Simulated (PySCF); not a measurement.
Geometry relaxation of C₃H₄F₄O

System: C₃H₄F₄O, SMILES COC(F)(F)C(F)F.
Method: PBE0-D3(BJ)/def2-SVP geometry optimisation from a GFN2-xTB Hessian, gas phase (PySCF 2.14.0).

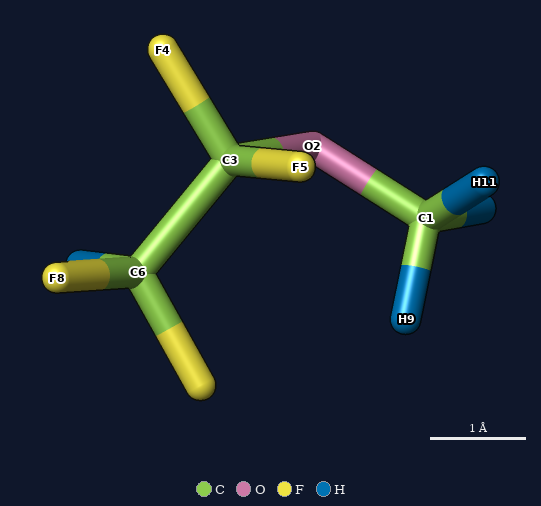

The input geometry (stick view, seen at a tilt; atoms are numbered from 1 in the order of the input). Bond lengths as drawn: C–C 1.53 Å, C–F 1.36 Å, C–H 1.09 Å and C–O 1.42 to 1.43 Å.

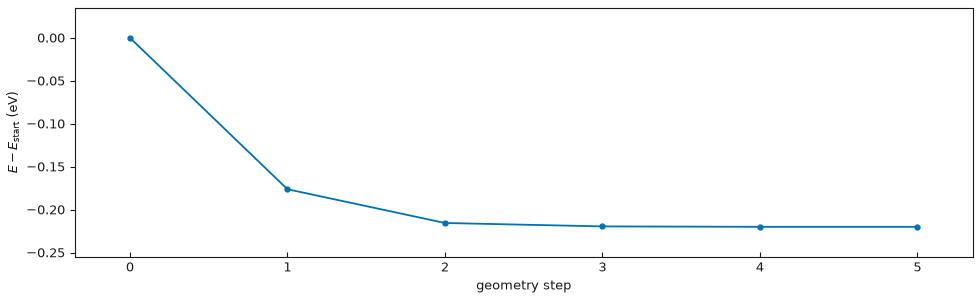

Progress of the relaxation, step by step (steps are counted from 0).

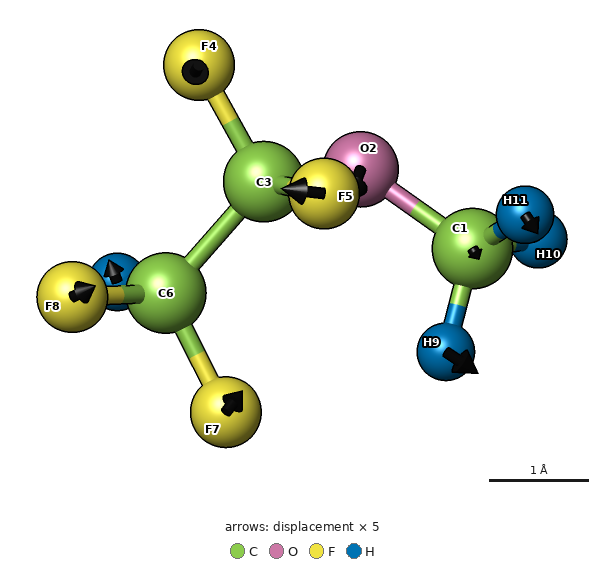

The starting structure with the displacements as black arrows, magnified 5 times (ball-and-stick view, seen at a tilt). The two geometries are laid on each other by the best rigid fit. O2 moves most after the best rigid fit: 0.100 Å. Largest moves by element: O 0.100 Å, F 0.094 Å, H 0.085 Å, C 0.028 Å. Among the contacts that change: O2–C3 1.428 → 1.352 Å, C3–F4 1.361 → 1.339 Å, C3–F5 1.357 → 1.346 Å. Among the angles that change: C1–O2–C3 112.6° → 118.8°, O2–C3–F5 109.2° → 112.0°, F5–C3–C6 111.9° → 109.3°. After 5 geometry steps the energy has fallen by 0.220 eV. Largest force component: 2.2 eV/Å at the start, 0.004 eV/Å at the end. (Atoms are counted from 1 in the order of the input.)

These pictures come from the run below.

**Input**
```
{"job": {"kind": "geom", "xc": "PBE0", "basis": "def2-SVP", "d3": "d3bj", "grid": 1, "maxiter": 40}, "charge": 0, "multiplicity": 1}
C     -1.722772    -0.061265    -0.150976
O     -0.769773     0.477839     0.751407
C      0.507790     0.678940     0.145613
F      1.077695     1.716509     0.817162
F      0.335096     1.100411    -1.132698
C      1.422977    -0.549131     0.225016
F      0.915084    -1.595537    -0.482492
F      2.645636    -0.289195    -0.311545
H     -1.378254    -1.006070    -0.578914
H     -2.645368    -0.253330     0.404040
H     -1.949583     0.654943    -0.946504
H      1.561472    -0.874113     1.259892
```

The first line tells a small driver script what to run in PySCF; the rest is the geometry in Å.

Launch command:
```bash
OMP_NUM_THREADS=1 python <driver script> task.json out
```

**What the program printed**
```
step      E/eV     max force
  0    -16062.12348   2.6353
  1    -16062.29979   1.9501
  2    -16062.33910   0.5647
  3    -16062.34308   0.1848
  4    -16062.34357   0.0295
  5    -16062.34358   0.0042
```

**Trajectory as extended XYZ (Å, eV, eV/Å), 6 frames, from step=0 to step=5**
```
12
Properties=species:S:1:pos:R:3:forces:R:3 step=0 energy=-16062.12348
C    -1.7228   -0.0613   -0.1510   -0.2180   0.0390   0.1630
O    -0.7698    0.4778    0.7514    2.2380  -0.1210  -1.1020
C     0.5078    0.6789    0.1456   -2.0150   1.5700   0.6480
F     1.0777    1.7165    0.8172   -0.2430  -1.2580  -0.3940
F     0.3351    1.1004   -1.1327    0.4650  -0.5390   0.5810
C     1.4230   -0.5491    0.2250    0.8120  -0.6200  -0.8670
F     0.9151   -1.5955   -0.4825   -0.1790   0.6620   0.3440
F     2.6456   -0.2892   -0.3115   -0.7780   0.2560   0.3470
H    -1.3783   -1.0061   -0.5789    0.0520  -0.1810  -0.1670
H    -2.6454   -0.2533    0.4040    0.0020   0.0410   0.2780
H    -1.9496    0.6549   -0.9465   -0.0300   0.0410  -0.1780
H     1.5615   -0.8741    1.2599   -0.1060   0.1090   0.3470
12
Properties=species:S:1:pos:R:3:forces:R:3 step=1 energy=-16062.29979
C    -1.7332   -0.0656   -0.1716    0.0060  -0.0320   0.1900
O    -0.6980    0.4375    0.6774   -1.6160  -0.2560   0.0570
C     0.4823    0.6765    0.1419    1.8320  -0.5440  -0.3880
F     1.0722    1.6460    0.8477    0.0170   0.3910   0.0660
F     0.4216    1.0639   -1.1500   -0.1830   0.1520   0.0600
C     1.4355   -0.5459    0.2304   -0.5960   0.5670   0.2300
F     0.8786   -1.5724   -0.4367    0.1090  -0.1940  -0.1020
F     2.6120   -0.2375   -0.3142    0.1970  -0.1290  -0.1400
H    -1.4295   -1.0013   -0.6712   -0.0190   0.1040   0.1200
H    -2.5936   -0.2578    0.4893    0.1650   0.0260  -0.1280
H    -2.0119    0.6764   -0.9359    0.0270  -0.0120   0.0940
H     1.5639   -0.8196    1.2929    0.0620  -0.0730  -0.0600
12
Properties=species:S:1:pos:R:3:forces:R:3 step=2 energy=-16062.33910
C    -1.7316   -0.0804   -0.1695    0.0050  -0.0030   0.0280
O    -0.7251    0.4456    0.6775    0.4830   0.1030  -0.1100
C     0.5094    0.6909    0.1481   -0.4890  -0.2340   0.1580
F     1.0753    1.6551    0.8791   -0.0170   0.0460   0.0070
F     0.4278    1.1136   -1.1244    0.0330   0.0590  -0.0410
C     1.4262   -0.5368    0.2196   -0.0330   0.0300   0.0650
F     0.8622   -1.5576   -0.4554    0.0190  -0.0080  -0.0090
F     2.6094   -0.2550   -0.3389    0.0400  -0.0090  -0.0230
H    -1.4397   -1.0487   -0.6010    0.0000  -0.0050   0.0070
H    -2.6122   -0.2177    0.4697   -0.0060   0.0040  -0.0300
H    -1.9708    0.6235   -0.9783   -0.0370   0.0140  -0.0280
H     1.5691   -0.8325    1.2735    0.0020   0.0040  -0.0240
12
Properties=species:S:1:pos:R:3:forces:R:3 step=3 energy=-16062.34308
C    -1.7318   -0.0785   -0.1696    0.0090  -0.0030  -0.0120
O    -0.7202    0.4446    0.6756   -0.0050  -0.0420  -0.0130
C     0.5019    0.6831    0.1510   -0.0170   0.1840  -0.0040
F     1.0671    1.6544    0.8831   -0.0040  -0.0760  -0.0250
F     0.4279    1.1172   -1.1227    0.0060  -0.0480   0.0310
C     1.4269   -0.5366    0.2203    0.0970  -0.0730  -0.0450
F     0.8684   -1.5640   -0.4516   -0.0150   0.0240   0.0170
F     2.6086   -0.2536   -0.3460   -0.0570   0.0180   0.0320
H    -1.4435   -1.0498   -0.5965    0.0020  -0.0010   0.0000
H    -2.6155   -0.2093    0.4651   -0.0060   0.0030   0.0190
H    -1.9685    0.6242   -0.9812   -0.0020   0.0000  -0.0050
H     1.5786   -0.8317    1.2723   -0.0090   0.0130   0.0050
12
Properties=species:S:1:pos:R:3:forces:R:3 step=4 energy=-16062.34357
C    -1.7327   -0.0781   -0.1702   -0.0020  -0.0020   0.0080
O    -0.7189    0.4408    0.6748   -0.0180  -0.0050  -0.0010
C     0.5021    0.6840    0.1501    0.0220  -0.0190  -0.0050
F     1.0679    1.6527    0.8812   -0.0010   0.0120   0.0050
F     0.4280    1.1124   -1.1240   -0.0030   0.0060  -0.0060
C     1.4292   -0.5370    0.2206   -0.0190   0.0110   0.0040
F     0.8697   -1.5629   -0.4516    0.0030  -0.0020  -0.0010
F     2.6096   -0.2507   -0.3425    0.0100   0.0010  -0.0050
H    -1.4462   -1.0485   -0.6007   -0.0010  -0.0010   0.0010
H    -2.6145   -0.2091    0.4680    0.0050  -0.0010  -0.0020
H    -1.9714    0.6271   -0.9792    0.0010   0.0000  -0.0020
H     1.5773   -0.8306    1.2735    0.0030   0.0000   0.0040
12
Properties=species:S:1:pos:R:3:forces:R:3 step=5 energy=-16062.34358
C    -1.7329   -0.0784   -0.1705   -0.0010  -0.0040   0.0010
O    -0.7192    0.4397    0.6747    0.0030  -0.0010  -0.0020
C     0.5024    0.6838    0.1505   -0.0020   0.0010   0.0030
F     1.0672    1.6523    0.8832   -0.0030   0.0000  -0.0030
F     0.4283    1.1140   -1.1231   -0.0010   0.0010   0.0010
C     1.4293   -0.5367    0.2204    0.0030   0.0020   0.0010
F     0.8690   -1.5633   -0.4503    0.0030   0.0020   0.0020
F     2.6090   -0.2508   -0.3451   -0.0030   0.0000   0.0010
H    -1.4479   -1.0501   -0.5995   -0.0010   0.0030   0.0020
H    -2.6155   -0.2071    0.4671    0.0020  -0.0010  -0.0020
H    -1.9694    0.6263   -0.9807    0.0000  -0.0020   0.0000
H     1.5797   -0.8296    1.2733    0.0000   0.0010  -0.0020
```

**Summary**

| quantity | value |
| --- | --- |
| outcome | converged |
| total energy | −590.280244 hartree |
| hardware | 1 CPU thread, shared host |
| wall time | 43 s |
| peak memory | 0.49 GiB |

Hardware used: one thread of Arm Neoverse V2. The machine was shared with other jobs.
